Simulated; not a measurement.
# Bands of WTe₂ along high-symmetry lines

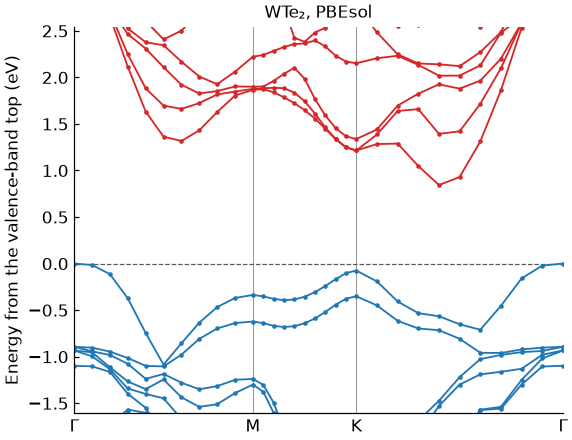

Two layers of WTe₂; a = 3.443 Å in the plane. The bands below were computed with PBEsol (a plane-wave cutoff of 420 eV and 6 × 6 × 1 k-points). Dots are the computed points. Zero is the top of the valence band.

Along this path the valence-band top lies at Γ and the conduction-band bottom between K and Γ (about 40 % of the way from K). The gap between them is 0.84 eV and indirect; the smallest vertical gap is 1.29 eV, at K. Spin–orbit coupling is left out.

```
point  highest filled (eV)  lowest empty (eV)  difference (eV)
    Γ                 0.00               3.12             3.12
    M                −0.34               1.87             2.20
    K                −0.07               1.21             1.29
```

Some of these levels lie outside the frame of the plot.

The run (SCF and bands, PBEsol, Te2W, 6 atoms, k-mesh 6×6×1, cutoff 420 eV) took 8.1 s on 1 × NVIDIA H100 80GB HBM3 (shared by up to 6 runs) with 3 threads of AMD EPYC 7R13 (Zen 3), shared host.
